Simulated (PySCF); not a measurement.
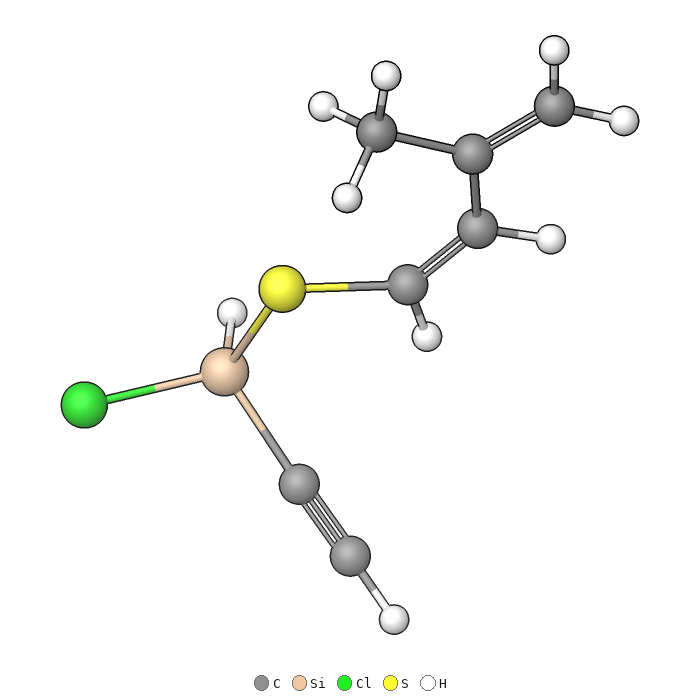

The computed structure is the end point of a GFN2-xTB optimisation. No frequency run is at hand to confirm it as a minimum. Properties computed with PBE0/pcSseg-1, gas phase (PySCF 2.14.0).

Estimate the HOMO energy (Kohn–Sham orbital).

Answer. −6.20 eV.

Estimate the LUMO energy (Kohn–Sham orbital).

Answer. −1.03 eV.

Give the dipole moment at this level.

Answer. 1.99 D.

The geometry is semi-empirical. Around Si such bond lengths and angles can be off by a tenth of an ångström or more and by several degrees, and values that hang on the shape move with them.

Timing: the PBE0/pcSseg-1 NMR shielding run behind this (19 atoms in its input) took 63 s of wall time on one thread of Arm Neoverse V2, with a peak memory of 1 GiB. The host was shared, so the time is rough.
